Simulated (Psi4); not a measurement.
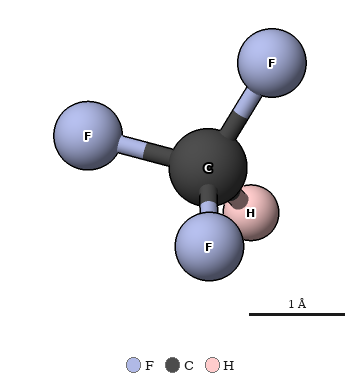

Figure 1. The starting structure (ball-and-stick view, seen at a tilt).

## CHF$_{3}$: molecular dynamics (part 1 of 2)

CHF$_{3}$, SMILES FC(F)F, computed with SVWN-RPA/cc-pVTZ, RKS (Psi4 1.11).

The geometry comes from this level: PBE0-D4/def2-TZVP (4 decimals).

The input (run.py)
```python
import numpy as np
from ase.calculators.psi4 import Psi4
from ase.io import read
from ase import units
from ase.md.velocitydistribution import MaxwellBoltzmannDistribution, Stationary
from ase.md.verlet import VelocityVerlet

atoms = read('chf3.sdf')
calc = Psi4(atoms=atoms, method='svwn', basis='cc-pVTZ', memory='1600MB', num_threads=1, charge=0, multiplicity=1, label='calc')
atoms.calc = calc

MaxwellBoltzmannDistribution(atoms, temperature_K=1000.0, rng=np.random.default_rng(982))
Stationary(atoms)
dyn = VelocityVerlet(atoms, 0.25 * units.fs)
def show():
    ep, ek = atoms.get_potential_energy(), atoms.get_kinetic_energy()
    print(f'step {dyn.nsteps:3d}  Epot {ep:14.6f}  Ekin {ek:9.6f}  Etot {ep + ek:14.6f} eV  T {atoms.get_temperature():7.1f} K')
dyn.attach(show)
dyn.run(40)
```

File chf3.sdf
```

     RDKit          3D

  5  4  0  0  0  0  0  0  0  0999 V2000
   -0.6686   -0.3297    1.0792 F   0  0  0  0  0  0  0  0  0  0  0  0
    0.0195    0.0564    0.0068 C   0  0  0  0  0  0  0  0  0  0  0  0
    1.0474   -0.7738   -0.1575 F   0  0  0  0  0  0  0  0  0  0  0  0
   -0.7726   -0.0351   -1.0594 F   0  0  0  0  0  0  0  0  0  0  0  0
    0.3744    1.0822    0.1309 H   0  0  0  0  0  0  0  0  0  0  0  0
  2  1  1  0
  3  2  1  0
  4  2  1  0
  5  2  1  0
M  END
$$$$
```

Command:
```bash
python run.py
```

The program's output
```
gradient() will perform analytic gradient computation.

   => Loading Basis Set <=

    Name: CC-PVTZ
    Role: ORBITAL
    Keyword: BASIS

         ---------------------------------------------------------
                                   SCF
                              RKS Reference
                        1 Threads,   1525 MiB Core
         ---------------------------------------------------------

  ==> Geometry <==

    Molecular point group: c1
    Full point group: C1

    Geometry (in Angstrom), charge = 0, multiplicity = 1:

       Center              X                  Y                   Z               Mass
    ------------   -----------------  -----------------  -----------------  -----------------
         F           -0.508045858656     0.015537212496     1.091542328589    18.998403162730
         C            0.075196950304     0.351507638828     0.019823393030    12.000000000000
         F            1.141306615180    -0.555406821693    -0.119663207595    18.998403162730
         F           -0.700657729761     0.242359567214    -0.985223960676    18.998403162730
         H            0.375136014452     1.422989120878     0.015528417714     1.007825032230

  Running in c1 symmetry.

  Rotational constants: A =      0.37083  B =      0.33846  C =      0.19416 [cm^-1]
  Rotational constants: A =  11117.24245  B =  10146.63872  C =   5820.68598 [MHz]
  Nuclear repulsion =  135.559974302392192

  Charge       = 0
  Multiplicity = 1
  Electrons    = 34
  Nalpha       = 17
  Nbeta        = 17

  ==> Algorithm <==

  SCF Algorithm Type is DF.
  DIIS enabled.
  MOM disabled.
  Fractional occupation disabled.
  Guess Type is SAD.
  Energy threshold   = 1.00e-08
  Density threshold  = 1.00e-08
  Integral threshold = 1.00e-12

  ==> Primary Basis <==

  Basis Set: CC-PVTZ
    Blend: CC-PVTZ
    Number of shells: 46
    Number of basis functions: 134
    Number of Cartesian functions: 155
    Spherical Harmonics?: true
    Max angular momentum: 3

  ==> DFT Potential <==

   => LibXC <=

    Version 7.1.2

   => Composite Functional: SVWN <=

    Slater exchange
    Vosko, Wilk & Nusair (VWN5_RPA)

    Deriv               =              1
    GGA                 =          FALSE
    Meta                =          FALSE

    Exchange Hybrid     =          FALSE
    MP2 Hybrid          =          FALSE

   => Exchange Functionals <=

    1.0000         XC_LDA_X

   => Correlation Functionals <=

    1.0000   XC_LDA_C_VWN_RPA

   => LibXC Density Thresholds  <==

    XC_LDA_C_VWN_RPA:  1.00E-15
    XC_LDA_X:  1.00E-15

   => Molecular Quadrature <=

    Radial Scheme          =       TREUTLER
    Pruning Scheme         =           NONE
    Nuclear Scheme         =       TREUTLER

    Blocking Scheme        =         OCTREE
    BS radius alpha        =              1
    Pruning alpha          =              1
    Radial Points          =             75
    Spherical Points       =            302
    Total Points           =         109191
    Total Blocks           =            885
    Max Points             =            255
    Max Functions          =            134
    Weights Tolerance      =       1.00E-15

   => Loading Basis Set <=

    Name: (CC-PVTZ AUX)
    Role: JKFIT
    Keyword: DF_BASIS_SCF

  ==> Integral Setup <==

  DFHelper Memory: AOs need 0.051 GiB; user supplied 1.030 GiB.
  SCF_SUBTYPE=INCORE selected. In-core MEM_DF algorithm will be used.
  Using in-core AOs.

  ==> MemDFJK: Density-Fitted J/K Matrices <==

    J tasked:                   Yes
    K tasked:                    No
    wK tasked:                   No
    Memory [MiB]:              1055
    Algorithm:                 Core
    Schwarz Cutoff:           1E-12
    Mask sparsity (%):       0.0000
    Fitting Condition:        1E-10

   => Auxiliary Basis Set <=

  Basis Set: (CC-PVTZ AUX)
    Blend: CC-PVTZ-JKFIT
    Number of shells: 110
    Number of basis functions: 346
    Number of Cartesian functions: 419
    Spherical Harmonics?: true
    Max angular momentum: 4

  Cached 100.0% of DFT collocation blocks in 0.087 [GiB].

  Minimum eigenvalue in the overlap matrix is 2.2053226605E-03.
  Reciprocal condition number of the overlap matrix is 4.1409839370E-04.
    Using symmetric orthogonalization.

  ==> Pre-Iterations <==

  SCF Guess: Superposition of Atomic Densities via on-the-fly atomic UHF (no occupation information).

   -------------------------
    Irrep   Nso     Nmo
   -------------------------
     A        134     134
   -------------------------
    Total     134     134
   -------------------------

  ==> Iterations <==

                           Total Energy        Delta E     RMS |[F,P]|

   @DF-RKS iter SAD:  -336.71798690312613   -3.36718e+02   0.00000e+00
   @DF-RKS iter   1:  -336.74127263161273   -2.32857e-02   3.50024e-03 ADIIS/DIIS
   @DF-RKS iter   2:  -336.69951378710391    4.17588e-02   4.72712e-03 ADIIS/DIIS
   @DF-RKS iter   3:  -336.80492375238009   -1.05410e-01   7.05064e-04 ADIIS/DIIS
   @DF-RKS iter   4:  -336.80772879934887   -2.80505e-03   2.26020e-04 ADIIS/DIIS
   @DF-RKS iter   5:  -336.80800355630595   -2.74757e-04   7.25217e-05 DIIS
   @DF-RKS iter   6:  -336.80802792496394   -2.43687e-05   1.85252e-05 DIIS
   @DF-RKS iter   7:  -336.80802983140859   -1.90644e-06   2.06630e-06 DIIS
   @DF-RKS iter   8:  -336.80802985054407   -1.91355e-08   6.20595e-07 DIIS
   @DF-RKS iter   9:  -336.80802985166787   -1.12379e-09   3.96968e-07 DIIS
   @DF-RKS iter  10:  -336.80802985243486   -7.66988e-10   1.54387e-08 DIIS
   @DF-RKS iter  11:  -336.80802985243594   -1.08002e-12   2.85580e-09 DIIS
  Energy and wave function converged.

  ==> Post-Iterations <==

   Electrons on quadrature grid:
      Ntotal   =   33.9999913601 ; deviation = -8.640e-06

    Orbital Energies [Eh]
    ---------------------

    Doubly Occupied:

       1A    -24.166818     2A    -24.163666     3A    -24.126267
       4A    -10.038979     5A     -1.262592     6A     -1.180278
       7A     -1.117505     8A     -0.674811     9A     -0.586666
      10A     -0.580605    11A     -0.565372    12A     -0.446809
      13A     -0.443220    14A     -0.417795    15A     -0.390157
      16A     -0.372796    17A     -0.360409

    Virtual:

      18A      0.013429    19A      0.041685    20A      0.092635
      21A      0.129070    22A      0.207310    23A      0.242160
      24A      0.259565    25A      0.324955    26A      0.359420
      27A      0.498124    28A      0.513458    29A      0.568030
      30A      0.587920    31A      0.627708    32A      0.707057
      33A      0.728067    34A      0.769321    35A      0.794567
      36A      0.822945    37A      0.839374    38A      0.949901
      39A      0.979183    40A      0.989698    41A      1.015228
      42A      1.061116    43A      1.223189    44A      1.367757
      45A      1.391654    46A      1.548784    47A      1.718249
      48A      1.770040    49A      1.809320    50A      1.824468
      51A      1.863823    52A      1.883760    53A      2.023113
      54A      2.056261    55A      2.084257    56A      2.116086
      57A      2.161398    58A      2.245192    59A      2.304140
      60A      2.404491    61A      2.423928    62A      2.454577
      63A      2.765782    64A      2.766832    65A      2.814412
      66A      2.823022    67A      2.872718    68A      2.944024
      69A      3.073904    70A      3.143330    71A      3.170792
      72A      3.264469    73A      3.280581    74A      3.290555
      75A      3.352396    76A      3.428202    77A      3.434224
      78A      3.639852    79A      3.666123    80A      3.837069
      81A      3.848650    82A      4.381197    83A      4.524907
      84A      4.540593    85A      4.576503    86A      4.593403
      87A      4.636931    88A      4.676794    89A      4.694274
      90A      4.804734    91A      4.854452    92A      5.603479
      93A      5.755130    94A      5.867934    95A      6.636353
      96A      6.656766    97A      6.660463    98A      6.664210
      99A      6.676035   100A      6.693062   101A      6.707249
     102A      6.709990   103A      6.715939   104A      6.816926
     105A      6.833252   106A      6.849736   107A      6.922510
     108A      6.938762   109A      6.973666   110A      7.209867
     111A      7.305956   112A      7.324682   113A      7.368428
     114A      7.410879   115A      7.471875   116A      8.091029
     117A      8.114966   118A      8.130939   119A      8.186391
     120A      8.200833   121A      8.247465   122A      8.514809
     123A      8.558106   124A      8.575523   125A      8.613662
     126A      8.696237   127A      8.824761   128A      8.848198
     129A      8.854991   130A      8.894613   131A     10.622745
     132A     10.826493   133A     11.107987   134A     12.170380

    Final Occupation by Irrep:
              A
    DOCC [    17 ]
    NA   [    17 ]
    NB   [    17 ]

  @DF-RKS Final Energy:  -336.80802985243594

   => Energetics <=

    Nuclear Repulsion Energy =            135.5599743023921917
    One-Electron Energy =                -738.5054711791996169
    Two-Electron Energy =                 301.7017777583149609
    DFT Exchange-Correlation Energy =     -35.5643107339434792
    Empirical Dispersion Energy =           0.0000000000000000
    VV10 Nonlocal Energy =                  0.0000000000000000
    Total Energy =                       -336.8080298524359364

Computation Completed

Properties will be evaluated at   0.000000,   0.000000,   0.000000 [a0]

Properties computed using the SCF density matrix

 Multipole Moments:

 ------------------------------------------------------------------------------------
     Multipole            Electronic (a.u.)      Nuclear  (a.u.)        Total (a.u.)
 ------------------------------------------------------------------------------------

 L = 1.  Multiply by 2.5417464519 to convert [e a0] to [Debye]
 Dipole X            :         -0.4917813            0.4152578           -0.0765235
 Dipole Y            :         -1.0160544            1.6146662            0.5986118
 Dipole Z            :          0.0199712            0.0271463            0.0471175
 Magnitude           :                                                    0.6053197

 ------------------------------------------------------------------------------------

	total time  =          5 seconds =       0.08 minutes

         ------------------------------------------------------------
                                   SCF GRAD
         ------------------------------------------------------------

  ==> Geometry <==

    Molecular point group: c1
    Full point group: C1

    Geometry (in Angstrom), charge = 0, multiplicity = 1:

       Center              X                  Y                   Z               Mass
    ------------   -----------------  -----------------  -----------------  -----------------
         F           -0.508045858656     0.015537212496     1.091542328589    18.998403162730
         C            0.075196950304     0.351507638828     0.019823393030    12.000000000000
         F            1.141306615180    -0.555406821693    -0.119663207595    18.998403162730
         F           -0.700657729761     0.242359567214    -0.985223960676    18.998403162730
         H            0.375136014452     1.422989120878     0.015528417714     1.007825032230

  Nuclear repulsion =  135.559974302392192

  ==> Basis Set <==

  Basis Set: CC-PVTZ
    Blend: CC-PVTZ
    Number of shells: 46
    Number of basis functions: 134
    Number of Cartesian functions: 155
    Spherical Harmonics?: true
    Max angular momentum: 3

  ==> DFJKGrad: Density-Fitted SCF Gradients <==

    Gradient:                    1
    J tasked:                  Yes
    K tasked:                   No
    wK tasked:                  No
    Integrals threads:           1
    Memory [MiB]:             1144
    Schwarz Cutoff:          1E-12
    Fitting Condition:       1E-10

   => Auxiliary Basis Set <=

  Basis Set: (CC-PVTZ AUX)
    Blend: CC-PVTZ-JKFIT
    Number of shells: 110
    Number of basis functions: 346
    Number of Cartesian functions: 419
    Spherical Harmonics?: true
    Max angular momentum: 4

  ==> DFT Potential <==

   => LibXC <=

    Version 7.1.2

   => Composite Functional: SVWN <=

    Slater exchange
    Vosko, Wilk & Nusair (VWN5_RPA)

    Deriv               =              1
    GGA                 =          FALSE
    Meta                =          FALSE

    Exchange Hybrid     =          FALSE
    MP2 Hybrid          =          FALSE

   => Exchange Functionals <=

    1.0000         XC_LDA_X

   => Correlation Functionals <=

    1.0000   XC_LDA_C_VWN_RPA

   => LibXC Density Thresholds  <==

    XC_LDA_C_VWN_RPA:  1.00E-15
    XC_LDA_X:  1.00E-15

   => Molecular Quadrature <=

    Radial Scheme          =       TREUTLER
    Pruning Scheme         =           NONE
    Nuclear Scheme         =       TREUTLER

    Blocking Scheme        =         OCTREE
    BS radius alpha        =              1
    Pruning alpha          =              1
    Radial Points          =             75
    Spherical Points       =            302
    Total Points           =         109191
    Total Blocks           =            885
    Max Points             =            255
    Max Functions          =            134
    Weights Tolerance      =       1.00E-15

  -Total Gradient:
     Atom            X                  Y                   Z
    ------   -----------------  -----------------  -----------------
       1        0.029255063516     0.012036988044    -0.047505610306
       2       -0.068251578182    -0.007470382978     0.011102104526
       3        0.021690607990    -0.028902909028     0.003026411211
       4        0.032660923218     0.017618420859     0.042257121602
       5       -0.015311598788     0.006762769903    -0.008811710391

	total time  =          1 seconds =       0.02 minutes
```

Standard output
```
step   0  Epot   -9165.314915  Ekin  0.866758  Etot   -9164.448157 eV  T  1341.1 K
step   1  Epot   -9165.310608  Ekin  0.862321  Etot   -9164.448287 eV  T  1334.2 K
step   2  Epot   -9165.300903  Ekin  0.852651  Etot   -9164.448252 eV  T  1319.3 K
step   3  Epot   -9165.286238  Ekin  0.838029  Etot   -9164.448209 eV  T  1296.7 K
step   4  Epot   -9165.266998  Ekin  0.818835  Etot   -9164.448163 eV  T  1267.0 K
step   5  Epot   -9165.243620  Ekin  0.795505  Etot   -9164.448115 eV  T  1230.9 K
step   6  Epot   -9165.216565  Ekin  0.768497  Etot   -9164.448068 eV  T  1189.1 K
step   7  Epot   -9165.186283  Ekin  0.738258  Etot   -9164.448025 eV  T  1142.3 K
step   8  Epot   -9165.153193  Ekin  0.705208  Etot   -9164.447986 eV  T  1091.1 K
step   9  Epot   -9165.117679  Ekin  0.669729  Etot   -9164.447950 eV  T  1036.3 K
step  10  Epot   -9165.080088  Ekin  0.632170  Etot   -9164.447918 eV  T   978.1 K
step  11  Epot   -9165.040756  Ekin  0.592869  Etot   -9164.447887 eV  T   917.3 K
step  12  Epot   -9165.000023  Ekin  0.552168  Etot   -9164.447856 eV  T   854.4 K
step  13  Epot   -9164.958267  Ekin  0.510444  Etot   -9164.447823 eV  T   789.8 K
step  14  Epot   -9164.915919  Ekin  0.468132  Etot   -9164.447787 eV  T   724.3 K
step  15  Epot   -9164.873483  Ekin  0.425735  Etot   -9164.447748 eV  T   658.7 K
step  16  Epot   -9164.831539  Ekin  0.383833  Etot   -9164.447706 eV  T   593.9 K
step  17  Epot   -9164.790737  Ekin  0.343076  Etot   -9164.447661 eV  T   530.8 K
step  18  Epot   -9164.751783  Ekin  0.304166  Etot   -9164.447616 eV  T   470.6 K
step  19  Epot   -9164.715409  Ekin  0.267837  Etot   -9164.447572 eV  T   414.4 K
step  20  Epot   -9164.682355  Ekin  0.234824  Etot   -9164.447531 eV  T   363.3 K
step  21  Epot   -9164.653327  Ekin  0.205833  Etot   -9164.447494 eV  T   318.5 K
step  22  Epot   -9164.628975  Ekin  0.181512  Etot   -9164.447464 eV  T   280.8 K
step  23  Epot   -9164.609860  Ekin  0.162419  Etot   -9164.447442 eV  T   251.3 K
step  24  Epot   -9164.596432  Ekin  0.149004  Etot   -9164.447428 eV  T   230.5 K
step  25  Epot   -9164.589012  Ekin  0.141588  Etot   -9164.447424 eV  T   219.1 K
step  26  Epot   -9164.587778  Ekin  0.140348  Etot   -9164.447430 eV  T   217.2 K
step  27  Epot   -9164.592759  Ekin  0.145314  Etot   -9164.447445 eV  T   224.8 K
step  28  Epot   -9164.603835  Ekin  0.156365  Etot   -9164.447470 eV  T   241.9 K
step  29  Epot   -9164.620739  Ekin  0.173236  Etot   -9164.447503 eV  T   268.0 K
step  30  Epot   -9164.643069  Ekin  0.195526  Etot   -9164.447543 eV  T   302.5 K
step  31  Epot   -9164.670299  Ekin  0.222710  Etot   -9164.447589 eV  T   344.6 K
step  32  Epot   -9164.701797  Ekin  0.254158  Etot   -9164.447638 eV  T   393.3 K
step  33  Epot   -9164.736842  Ekin  0.289152  Etot   -9164.447690 eV  T   447.4 K
step  34  Epot   -9164.774652  Ekin  0.326909  Etot   -9164.447742 eV  T   505.8 K
step  35  Epot   -9164.814397  Ekin  0.366604  Etot   -9164.447793 eV  T   567.2 K
step  36  Epot   -9164.855232  Ekin  0.407391  Etot   -9164.447841 eV  T   630.3 K
step  37  Epot   -9164.896320  Ekin  0.448434  Etot   -9164.447886 eV  T   693.8 K
step  38  Epot   -9164.936852  Ekin  0.488925  Etot   -9164.447927 eV  T   756.5 K
step  39  Epot   -9164.976076  Ekin  0.528112  Etot   -9164.447964 eV  T   817.1 K
step  40  Epot   -9165.013316  Ekin  0.565318  Etot   -9164.447999 eV  T   874.7 K
```

Trajectory as extended XYZ (Å, eV, eV/Å), 41 frames, from step=0 to step=40
```
5
Properties=species:S:1:pos:R:3:forces:R:3 step=0 energy=-9165.31499
F    -0.6686   -0.3297    1.0792    0.0326  -0.0030  -0.0702
C     0.0195    0.0564    0.0068   -0.1152  -0.3401  -0.0404
F     1.0474   -0.7738   -0.1575   -0.0805   0.0308   0.0064
F    -0.7726   -0.0351   -1.0594    0.0389  -0.0209   0.0610
H     0.3744    1.0822    0.1309    0.1163   0.3360   0.0403
5
Properties=species:S:1:pos:R:3:forces:R:3 step=1 energy=-9165.31068
F    -0.6660   -0.3276    1.0769   -0.0936  -0.0754   0.1310
C     0.0155    0.0559    0.0084    0.0910  -0.4396  -0.2272
F     1.0478   -0.7760   -0.1575   -0.1540   0.1175   0.0351
F    -0.7724   -0.0347   -1.0574   -0.0795  -0.0956  -0.0581
H     0.3619    1.0806    0.1176    0.2403   0.4884   0.1269
5
Properties=species:S:1:pos:R:3:forces:R:3 step=2 energy=-9165.30098
F    -0.6634   -0.3254    1.0747   -0.2241  -0.1497   0.3393
C     0.0115    0.0554    0.0100    0.3070  -0.5190  -0.4158
F     1.0481   -0.7781   -0.1575   -0.2315   0.2072   0.0624
F    -0.7721   -0.0342   -1.0555   -0.2070  -0.1739  -0.1885
H     0.3495    1.0792    0.1044    0.3599   0.6306   0.2106
```

Run time: the Psi4 run behind this (5 atoms in its input) took 4.5 min on one thread of Intel Xeon Platinum 8259CL (Skylake/Cascade Lake). The host was shared with other jobs, which can slow a run.
